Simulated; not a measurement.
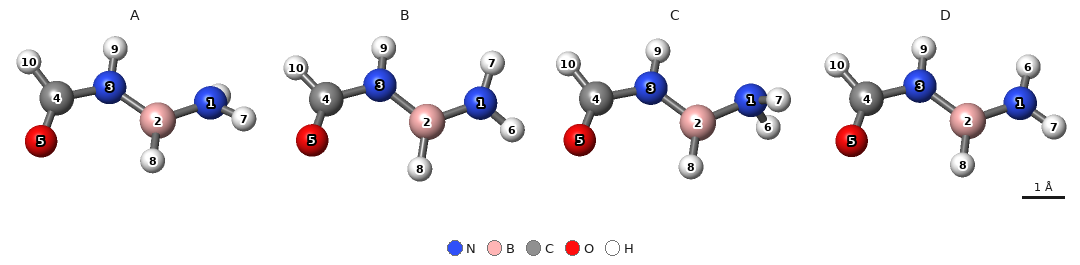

4 geometries from a converged minimum-energy path of CH5BN2O, shuffled. A ball-and-stick model, seen at a tilt.

Computed with RKS PBE0-D4/6-31G* in the program. Set-up: 7 movable images; climbing image; force threshold 0.05 eV/Å; iteration limit 60; starting path by image-dependent pair potential.

One of them is the converged climbing image. Which?

C. In order along the path, whose images run from 0 to 8: D (image 0, 0.0 kJ/mol), A (image 2, +32.0 kJ/mol), C (image 4, +77.2 kJ/mol), B (image 7, +4.8 kJ/mol). The motion is a rotation about the N1–B2 bond by about 180°. No bond forms or breaks between the ends. Among the angles between lasting bonds that change up to the highest image: B2–N1–H6 125.3° → 109.3°, B2–N1–H7 121.3° → 109.2°.

Time and hardware: of two timed runs behind this, the shorter needed 85 s of wall time and the longer 2.3 min, on one thread of Intel Xeon 6975P-C (Granite Rapids). The hosts were shared with other jobs. The program was a development build.
